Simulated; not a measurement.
**KZn5Pd: one candidate structure**

Aim: relax KZn5Pd from this start, TbIn5Rh type (P4/mmm, No. 123), and see where it ends.

Method: DFT PBE, scalar-relativistic, plane waves, PAW.

**1. The system as given**

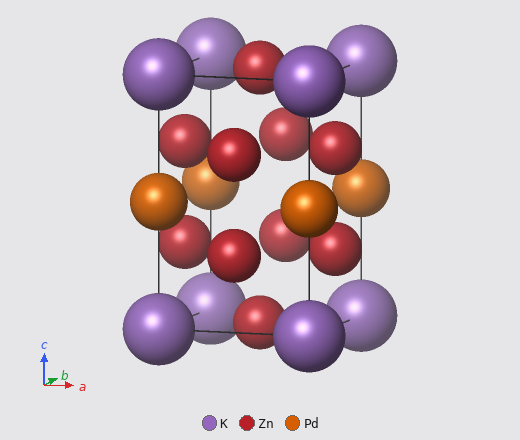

Start, viewed slightly off an axis; potassium purple, zinc red, palladium orange. Atoms on the faces are drawn again on the opposite ones.

Coordinates:

```
K Zn Pd
1.0
     4.22007    0.00000    0.00000
     0.00000    4.22007    0.00000
     0.00000    0.00000    6.82275
K Zn Pd
1 5 1
Direct
  0.00000 0.00000 0.00000
  0.50000 0.50000 0.00000
  0.00000 0.50000 0.30190
  0.50000 0.00000 0.30190
  0.00000 0.50000 0.69810
  0.50000 0.00000 0.69810
  0.00000 0.00000 0.50000
```

This is candidate A: TbIn5Rh type (P4/mmm, No. 123).

**2. A first look at the start (candidate A)**

Contents of input.yaml:

```yaml
crystal:
  lattice:
    - [4.2200716232, 0.0, 0.0]
    - [0.0, 4.2200716232, 0.0]
    - [0.0, 0.0, 6.8227549265]
  atoms:
    - { symbol: K, position: [0.0, 0.0, 0.0] }
    - { symbol: Zn, position: [0.5, 0.5, 0.0] }
    - { symbol: Zn, position: [0.0, 0.5, 0.3019] }
    - { symbol: Zn, position: [0.5, 0.0, 0.3019] }
    - { symbol: Zn, position: [0.0, 0.5, 0.6981] }
    - { symbol: Zn, position: [0.5, 0.0, 0.6981] }
    - { symbol: Pd, position: [0.0, 0.0, 0.5] }
basis:
  ecutwfc: 420
kpoints:
  mp_grid: { grid: [4, 4, 4] }
hamiltonian:
  xc: pbe
scf:
  occupations: { method: gaussian, width: 0.1 }
  lower_state_search: "off"
output:
  forces: true
  stress: true
  eigenvalues: true
```

On the command line:

```console
$ dft run input.yaml --threads 1 --pin off --max-ram 2560MiB --backend cpu --events-out ev --progress --plain --runs-dir out
```

What it wrote, shortened:

```text
Warning: RAYON_NUM_THREADS=1 ignored (pool sized by the plan → 1); use --threads N
[...]
Pseudopotentials: kind: paw
Pseudopotential: K, paw, valence charge 9, recommended cutoff 420 eV (normal), K.paw
Pseudopotential: Zn, paw, valence charge 12, recommended cutoff 420 eV (normal), Zn.paw
Pseudopotential: Pd, paw, valence charge 18, recommended cutoff 420 eV (normal), Pd.paw
Functional definition: PBE
[...]
Crystal: 7 atoms, lattice volume = 121.506 Å³
Basis set: ecut = 420 eV, 2347 PW (Γ), exchange–correlation on 60×60×96 points (8 copies of the dense FFT grid, shifted against one another)
Bands: 53, of which v1, the nominal top of the filled ones, is band 44 counted from 1 (43 counted from 0)
Symmetry: 16 space group operations
[...]
Free energy (F): -25104.698942 eV
[...]
E sigma→0 (E₀):  -25104.694006 eV
Entropy (-TS):   -0.009871 eV (-1.410 meV/atom)
Fermi energy:    10.584178 eV
[...]
--- Forces (eV/Å), atoms counted from 1 ---
  atom   1  K     -0.00000000     0.00000000     0.00000000
  atom   2  Zn    -0.00000000    -0.00000000     0.00000000
  atom   3  Zn     0.00000000     0.00000000    -0.06381697
  atom   4  Zn     0.00000000     0.00000000    -0.06381697
  atom   5  Zn    -0.00000000     0.00000000     0.06381697
  atom   6  Zn     0.00000000     0.00000000     0.06381697
  atom   7  Pd     0.00000000     0.00000000     0.00000000
[...]
--- Stress (GPa, compression-positive) ---
       10.889547       0.000000       0.000000
        0.000000      10.889547       0.000000
        0.000000       0.000000      11.649598
  P = ⅓ Tr σ = 11.1429 GPa (111.429 kbar)
--- Band table (eV; the first three rows and the last of 18) ---
[...]
```

Run time: 12 s. Hardware: 1 thread of Intel Xeon at 2.70GHz, shared host; peak memory 0.45 GiB.

From the probe: pressure 11.1 GPa, largest force 0.06 eV/Å, gap on this mesh none (metal). With stress or forces this large, a rough relaxation on a coarse mesh goes ahead of the careful one.

(Continued in part 2 of 3.)
